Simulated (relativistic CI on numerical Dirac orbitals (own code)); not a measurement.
```
atom Ti  Z=22  charge=3  electrons=19
nucleus A=48  rms_radius_fm=3.5921
hamiltonian dirac-coulomb  breit=on  qed=on  c_scale=1
orbitals kli  potential=per-configuration
slater_scale 1
correlation none
mixing on
configurations
  [Ar] 3d
  [Ne] 3s2 3p5 3d2
end
absorption M2,3 T=10 lorentz=1.2 gauss=0.3
crystal_field Td 10Dq=-17950
```

Multiplet model: relativistic Dirac–Coulomb–Breit theory, one configuration a step, Slater integrals scaled by 1, 10 K, Voigt broadening (Lorentzian 1.2 eV, Gaussian 0.3 eV full widths), computed with a radial Dirac CI code. Dichroism is for the ground state at zero temperature, magnetised by an exchange field of 10 meV on Sz (linear: z less the mean of x and y).

The M₂,₃ X-ray absorption spectrum that results, with the strongest transitions as sticks:

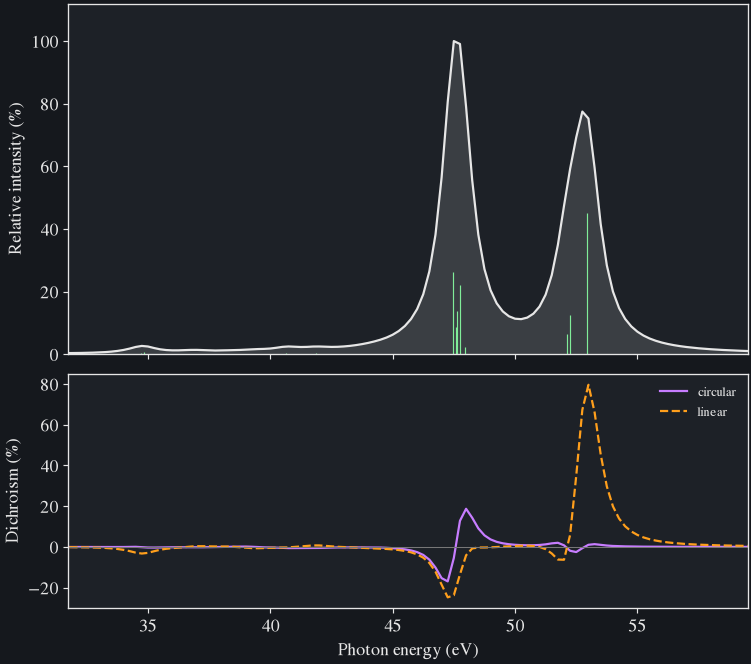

The main maxima lie at 47.6 eV (100) and 52.8 eV (77), heights in % of the largest; the centroid is at 49.6 eV. The ground state has S = 0.50. The circular dichroism (Δm = −1 less Δm = +1) is largest at 48.0 eV, 19 % of the isotropic maximum. The magnetised ground state has ⟨Lz⟩ = 0.03 and ⟨Sz⟩ = −0.50.

Note: free-ion energies, so absolute edge positions are off by a few eV from solids; core and valence shell share one n, so the strongest features autoionise and are far broader and can lie several eV off in experiment.
